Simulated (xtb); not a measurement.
CH₅BrOSn: geometry relaxation (part 1 of 4)

The run: geometry relaxation of CH₅BrOSn, SMILES C[O][SnH2][Br]. Method and program: GFN2-xTB (xtb 6.7.1 later snapshot).

The geometry comes from this level: PBE0-D4/def2-TZVP.

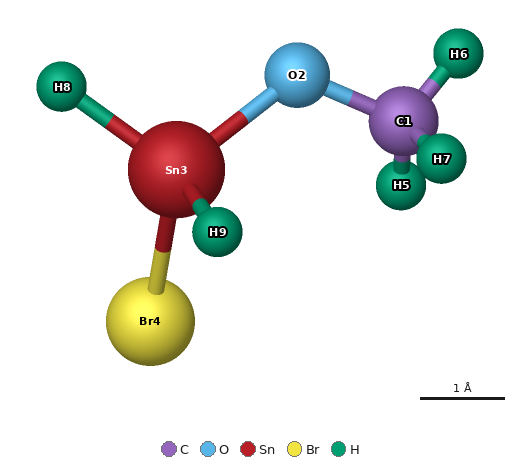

The starting structure (ball-and-stick view, seen at a tilt; atoms are numbered from 1 in the order of the input). Sticks mark near contacts. Bond lengths as drawn: Br–Sn 2.48 Å, C–H 1.09 to 1.10 Å, C–O 1.41 Å, H–Sn 1.69 to 1.70 Å and O–Sn 1.95 Å.

**The input (struc.xyz)**
```
9

C     -0.66810     0.00640    -1.31310
O      0.29220    -0.73140    -0.59450
Sn     0.66890    -0.30090     1.27050
Br     1.38820     2.07220     1.31620
H     -0.38950     1.06290    -1.40950
H     -0.73680    -0.41980    -2.31730
H     -1.66530    -0.04600    -0.85500
H      1.96790    -1.29570     1.70750
H     -0.76910    -0.39430     2.17830
```

Run on 1 thread of Arm Neoverse N1, 24 GiB of memory available, shared host.

Command:
```bash
xtb struc.xyz --gfn 2 -u 0 -o vtight -P 1 | tee out.txt
```

**Log**
```
* xtb version 6.7.1
   ID    Z sym.   atoms
    1    6 C      1
    2    8 O      2
    3   50 Sn     3
    4   35 Br     4
    5    1 H      5-9

           -------------------------------------------------
          |                Calculation Setup                |
           -------------------------------------------------

          program call               : xtb struc.xyz --gfn 2 -u 0 -o vtight -P 1
          coordinate file            : struc.xyz
          omp threads                :                     1

           -------------------------------------------------
          |                 G F N 2 - x T B                 |
           -------------------------------------------------

      * Hamiltonian:
        H0-scaling (s, p, d)           1.850000    2.230000    2.230000
        zeta-weighting                 0.500000
      * Dispersion:
        s8                             2.700000
        a1                             0.520000
        a2                             5.000000
        s9                             5.000000
      * Repulsion:
        kExp                           1.500000    1.000000
        rExp                           1.000000
      * Coulomb:
        alpha                          2.000000
        third order                    shell-resolved
        anisotropic                    true
        a3                             3.000000
        a5                             4.000000
        cn-shift                       1.200000
        cn-exp                         4.000000
        max-rad                        5.000000

          ...................................................
          :                      SETUP                      :
          :.................................................:
          :  # basis functions                  33          :
          :  # atomic orbitals                  31          :
          :  # shells                           15          :
          :  # electrons                        26          :
          :  max. iterations                   250          :
          :  Hamiltonian                  GFN2-xTB          :
          :  restarted?                      false          :
          :  GBSA solvation                  false          :
          :  PC potential                    false          :
          :  electronic temp.          300.0000000     K    :
          :  accuracy                    1.0000000          :
          :  -> integral cutoff          0.2500000E+02      :
          :  -> integral neglect         0.1000000E-07      :
          :  -> SCF convergence          0.1000000E-05 Eh   :
          :  -> wf. convergence          0.1000000E-03 e    :
          :  Broyden damping             0.4000000          :
          :  net charge                          0          :
          :  unpaired electrons                  0          :
          ...................................................

 iter      E             dE          RMSdq      gap      omega  full diag
   1    -14.4081137 -0.144081E+02  0.176E+01    3.08       0.0  T
   2    -14.2167511  0.191363E+00  0.219E+01    4.88       1.0  T
   3    -14.9881963 -0.771445E+00  0.739E+00    4.43       1.0  T
   4    -15.0229082 -0.347118E-01  0.282E+00    3.68       1.0  T
   5    -14.9961240  0.267842E-01  0.553E+00    3.54       1.0  T
   6    -15.0236798 -0.275558E-01  0.147E+00    3.87       1.0  T
   7    -15.0245613 -0.881555E-03  0.774E-01    3.91       1.0  T
   8    -15.0248590 -0.297656E-03  0.508E-01    3.96       1.0  T
   9    -15.0250126 -0.153568E-03  0.233E-01    3.92       1.0  T
  10    -15.0250575 -0.449918E-04  0.118E-01    3.89       1.0  T
  11    -15.0250718 -0.142215E-04  0.315E-02    3.90       1.1  T
  12    -15.0250741 -0.235627E-05  0.548E-03    3.90       6.1  T
  13    -15.0250742 -0.325164E-07  0.214E-03    3.90      15.6  T
  14    -15.0250742 -0.906087E-08  0.628E-04    3.90      53.1  T
  15    -15.0250742  0.143610E-09  0.671E-04    3.90      49.7  T

   *** convergence criteria satisfied after 15 iterations ***

         #    Occupation            Energy/Eh            Energy/eV
      -------------------------------------------------------------
         1        2.0000           -0.8564124             -23.3042
       ...           ...                  ...                  ...
         7        2.0000           -0.5379974             -14.6397
         8        2.0000           -0.4811109             -13.0917
         9        2.0000           -0.4675130             -12.7217
        10        2.0000           -0.4476389             -12.1809
        11        2.0000           -0.4350259             -11.8377
        12        2.0000           -0.4318183             -11.7504
        13        2.0000           -0.4283548             -11.6561 (HOMO)
        14                         -0.2849718              -7.7545 (LUMO)
        15                         -0.1822239              -4.9586
        16                         -0.1522807              -4.1438
        17                         -0.1326193              -3.6088
        18                         -0.0829606              -2.2575
       ...                                ...                  ...
        31                          0.9167281              24.9454
      -------------------------------------------------------------
                  HL-Gap            0.1433829 Eh            3.9016 eV
             Fermi-level           -0.3566633 Eh           -9.7053 eV

 SCC (total)                   0 d,  0 h,  0 min,  0.008 sec
 SCC setup                      ...        0 min,  0.000 sec (  1.040%)
 Dispersion                     ...        0 min,  0.000 sec (  0.442%)
 classical contributions        ...        0 min,  0.000 sec (  0.099%)
 integral evaluation            ...        0 min,  0.001 sec ( 11.923%)
 iterations                     ...        0 min,  0.005 sec ( 62.144%)
 molecular gradient             ...        0 min,  0.002 sec ( 23.124%)
 printout                       ...        0 min,  0.000 sec (  1.061%)

         :::::::::::::::::::::::::::::::::::::::::::::::::::::
         ::                     SUMMARY                     ::
         :::::::::::::::::::::::::::::::::::::::::::::::::::::
         :: total energy             -14.959037700016 Eh    ::
         :: gradient norm              0.014615189249 Eh/a0 ::
         :: HOMO-LUMO gap              3.901648227691 eV    ::
         ::.................................................::
         :: SCC energy               -15.025067417011 Eh    ::
         :: -> isotropic ES            0.024556970173 Eh    ::
         :: -> anisotropic ES         -0.001285519222 Eh    ::
         :: -> anisotropic XC         -0.006587696677 Eh    ::
         :: -> dispersion             -0.005605488278 Eh    ::
         :: repulsion energy           0.066029716995 Eh    ::
         :: add. restraining           0.000000000000 Eh    ::
         :: total charge               0.000000000000 e     ::
         :::::::::::::::::::::::::::::::::::::::::::::::::::::

      -----------------------------------------------------------
     |                   =====================                   |
     |                        A N C O P T                        |
     |                   =====================                   |
     |               Approximate Normal Coordinate               |
     |                Rational Function Optimizer                |
      -----------------------------------------------------------

          ...................................................
          :                      SETUP                      :
          :.................................................:
          :   optimization level         verytight          :
          :   max. optcycles                   200          :
          :   ANC micro-cycles                  20          :
          :   degrees of freedom                21          :
          :.................................................:
          :   RF solver                   davidson          :
          :   write xtbopt.log                true          :
          :   linear?                        false          :
          :   energy convergence         0.1000000E-06 Eh   :
          :   grad. convergence          0.2000000E-03 Eh/α :
          :   maximum RF displ.          1.0000000          :
          :   Hlow (freq-cutoff)         0.1000000E-01      :
          :   Hmax (freq-cutoff)         5.0000000          :
          :   S6 in model hess.         20.0000000          :
          ...................................................

generating ANC from exact Hessian ...
Using Lindh-Hessian (1995)
 Shifting diagonal of input Hessian by    9.1673068941822682E-003
 Lowest  eigenvalues of input Hessian
    0.000000    0.000000    0.000000    0.000000    0.000000    0.000000
    0.010000    0.010163    0.010463    0.011442    0.011604    0.012543
    0.017680    0.024378    0.049301    0.100971    0.112630    0.122012
 Highest eigenvalues
    0.229642    0.400842    0.546834    1.091957    1.101461    1.415981

........................................................................
.............................. CYCLE    1 ..............................
........................................................................

 iter      E             dE          RMSdq      gap      omega  full diag
   1    -15.0250742 -0.150251E+02  0.235E-04    3.90       0.0  T
   2    -15.0250742  0.184528E-10  0.139E-04    3.90     239.8  T
   3    -15.0250742 -0.365592E-10  0.172E-04    3.90     193.8  T
     SCC iter.                  ...        0 min,  0.001 sec
     gradient                   ...        0 min,  0.002 sec
 * total energy  :   -14.9590377 Eh     change       -0.3922871E-09 Eh
   gradient norm :     0.0146150 Eh/α   predicted     0.0000000E+00 (-100.00%)
   displ. norm   :     0.2435174 α      lambda       -0.1656756E-02
   maximum displ.:     0.1521578 α      in ANC's #4, #9, #8, ...

........................................................................
.............................. CYCLE    2 ..............................
........................................................................

 iter      E             dE          RMSdq      gap      omega  full diag
   1    -15.0270889 -0.150271E+02  0.187E+00    4.02       0.0  T
   2    -15.0274362 -0.347311E-03  0.797E-01    4.06       1.0  T
   3    -15.0274343  0.187294E-05  0.836E-01    4.01       1.0  T
   4    -15.0277454 -0.311064E-03  0.326E-01    4.06       1.0  T
   5    -15.0279775 -0.232097E-03  0.993E-02    4.03       1.0  T
   6    -15.0279774  0.114907E-06  0.106E-01    4.03       1.0  T
   7    -15.0279841 -0.671828E-05  0.189E-02    4.03       1.8  T
   8    -15.0279843 -0.244514E-06  0.118E-02    4.03       2.8  T
   9    -15.0279845 -0.120245E-06  0.590E-03    4.03       5.6  T
  10    -15.0279845 -0.359243E-07  0.252E-03    4.03      13.3  T
  11    -15.0279845 -0.684730E-08  0.707E-04    4.03      47.1  T
  12    -15.0279845 -0.437291E-09  0.106E-04    4.03     314.1  T
     SCC iter.                  ...        0 min,  0.004 sec
     gradient                   ...        0 min,  0.002 sec
 * total energy  :   -14.9592368 Eh     change       -0.1990688E-03 Eh
   gradient norm :     0.0180223 Eh/α   predicted    -0.8775004E-03 ( 340.80%)
   displ. norm   :     0.1974322 α      lambda       -0.1762476E-02
   maximum displ.:     0.1045131 α      in ANC's #5, #4, #9, ...

........................................................................
.............................. CYCLE    3 ..............................
........................................................................

 iter      E             dE          RMSdq      gap      omega  full diag
   1    -15.0278232 -0.150278E+02  0.789E-01    3.86       0.0  T
   2    -15.0279775 -0.154355E-03  0.555E-01    3.83       1.0  T
   3    -15.0280245 -0.469367E-04  0.278E-01    3.84       1.0  T
   4    -15.0279308  0.936987E-04  0.346E-01    3.81       1.0  T
   5    -15.0280733 -0.142595E-03  0.952E-02    3.83       1.0  T
   6    -15.0280761 -0.270546E-05  0.914E-02    3.84       1.0  T
   7    -15.0280824 -0.631996E-05  0.196E-02    3.83       1.7  T
   8    -15.0280825 -0.145997E-06  0.112E-02    3.84       3.0  T
   9    -15.0280825 -0.267824E-07  0.334E-03    3.83      10.0  T
  10    -15.0280825 -0.671914E-09  0.590E-04    3.83      56.5  T
  11    -15.0280825 -0.181577E-09  0.208E-04    3.83     160.3  T
     SCC iter.                  ...        0 min,  0.003 sec
     gradient                   ...        0 min,  0.002 sec
 * total energy  :   -14.9599554 Eh     change       -0.7186567E-03 Eh
   gradient norm :     0.0059016 Eh/α   predicted    -0.9155860E-03 (  27.40%)
   displ. norm   :     0.1818084 α      lambda       -0.4472314E-03
   maximum displ.:     0.1410284 α      in ANC's #3, #5, #4, ...

........................................................................
.............................. CYCLE    4 ..............................
........................................................................

 iter      E             dE          RMSdq      gap      omega  full diag
   1    -15.0282010 -0.150282E+02  0.634E-01    3.85       0.0  T
   2    -15.0282438 -0.427645E-04  0.347E-01    3.87       1.0  T
   3    -15.0282141  0.296607E-04  0.135E-01    3.86       1.0  T
   4    -15.0282355 -0.214321E-04  0.124E-01    3.88       1.0  T
   5    -15.0282487 -0.131323E-04  0.180E-02    3.87       1.9  T
   6    -15.0282487  0.166196E-07  0.190E-02    3.87       1.8  T
   7    -15.0282488 -0.131363E-06  0.723E-03    3.87       4.6  T
   8    -15.0282488 -0.176647E-07  0.187E-03    3.87      17.8  T
   9    -15.0282488 -0.695083E-09  0.147E-03    3.87      22.7  T
  10    -15.0282488 -0.193146E-08  0.437E-04    3.87      76.4  T
  11    -15.0282488 -0.225718E-09  0.202E-04    3.87     165.4  T
     SCC iter.                  ...        0 min,  0.003 sec
     gradient                   ...        0 min,  0.002 sec
 * total energy  :   -14.9602138 Eh     change       -0.2583502E-03 Eh
   gradient norm :     0.0030833 Eh/α   predicted    -0.2310077E-03 ( -10.58%)
   displ. norm   :     0.1800296 α      lambda       -0.2295910E-03
   maximum displ.:     0.0978758 α      in ANC's #3, #5, #8, ...

........................................................................
.............................. CYCLE    5 ..............................
........................................................................

 iter      E             dE          RMSdq      gap      omega  full diag
   1    -15.0280559 -0.150281E+02  0.302E-01    3.86       0.0  T
   2    -15.0280624 -0.649051E-05  0.247E-01    3.86       1.0  T
   3    -15.0280534  0.906036E-05  0.117E-01    3.85       1.0  T
   4    -15.0280594 -0.601591E-05  0.485E-02    3.86       1.0  T
   5    -15.0280657 -0.627325E-05  0.227E-02    3.85       1.5  T
   6    -15.0280659 -0.216936E-06  0.966E-03    3.85       3.5  T
   7    -15.0280659 -0.325889E-07  0.678E-03    3.85       4.9  T
   8    -15.0280659 -0.233681E-07  0.248E-03    3.85      13.5  T
   9    -15.0280659 -0.461908E-08  0.594E-04    3.85      56.1  T
  10    -15.0280659 -0.219426E-09  0.260E-04    3.85     128.3  T
     SCC iter.                  ...        0 min,  0.003 sec
     gradient                   ...        0 min,  0.002 sec
 * total energy  :   -14.9603654 Eh     change       -0.1515967E-03 Eh
   gradient norm :     0.0030866 Eh/α   predicted    -0.1185158E-03 ( -21.82%)
   displ. norm   :     0.1684932 α      lambda       -0.1210518E-03
   maximum displ.:     0.1150908 α      in ANC's #4, #5, #8, ...

........................................................................
.............................. CYCLE    6 ..............................
........................................................................

 iter      E             dE          RMSdq      gap      omega  full diag
   1    -15.0279931 -0.150280E+02  0.365E-01    3.85       0.0  T
   2    -15.0279927  0.409244E-06  0.212E-01    3.85       1.0  T
   3    -15.0279681  0.245906E-04  0.210E-01    3.84       1.0  T
   4    -15.0279956 -0.275007E-04  0.658E-02    3.86       1.0  T
   5    -15.0280032 -0.762995E-05  0.969E-03    3.85       3.4  T
   6    -15.0280033 -0.559620E-07  0.448E-03    3.85       7.4  T
   7    -15.0280033 -0.687010E-08  0.378E-03    3.85       8.8  T
   8    -15.0280033 -0.124317E-07  0.192E-03    3.85      17.3  T
   9    -15.0280033 -0.204516E-08  0.110E-03    3.85      30.3  T
  10    -15.0280033 -0.236430E-09  0.350E-04    3.85      95.1  T
  11    -15.0280033  0.899725E-11  0.295E-04    3.85     113.0  T
     SCC iter.                  ...        0 min,  0.003 sec
     gradient                   ...        0 min,  0.002 sec
 * total energy  :   -14.9604303 Eh     change       -0.6491363E-04 Eh
   gradient norm :     0.0031718 Eh/α   predicted    -0.6224354E-04 (  -4.11%)
   displ. norm   :     0.0552904 α      lambda       -0.4274344E-04
   maximum displ.:     0.0435152 α      in ANC's #5, #8, #6, ...
```

Cost: the xtb run behind this (9 atoms in its input) took 0.15 s of wall time on one thread of Arm Neoverse N1. The machine was shared, so the time is rough.
